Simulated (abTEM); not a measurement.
# Monolayer CdI₂: contrast against defocus

Monolayer CdI₂, with a = 4.330 Å in the plane. Simulated picture (abTEM, multislice) for a parallel beam of 60 keV electrons through the single layer, with a spherical aberration of 2.0 µm and a 35 mrad aperture. Underfocus counts as positive. On the right, the intensity at the marked columns in five pictures at separate settings of the focus.

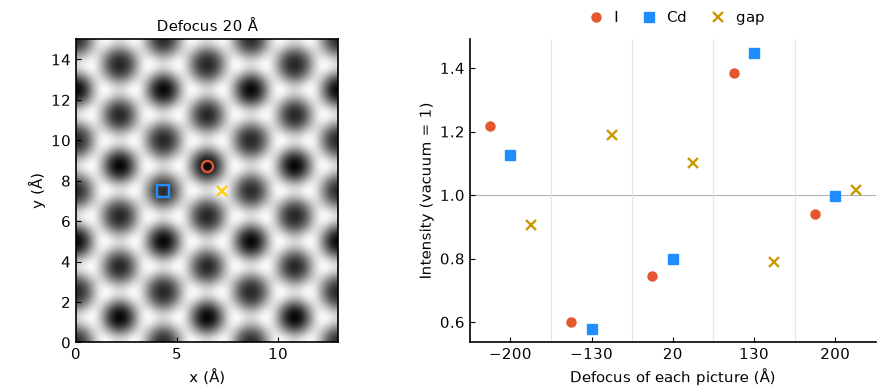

The Cd column is dark at a defocus of −130 Å (0.58 of the vacuum level) and bright at 130 Å (1.45). So a spot's brightness alone doesn't tell whether an atom sits there. In the picture shown, the darkest of these places is the I column (0.74) and the brightest the gap (1.10).

Cost of the run (abTEM, HRTEM image, CdI2): 6.7 s of wall time on 1 thread of Arm Neoverse N1, shared host.
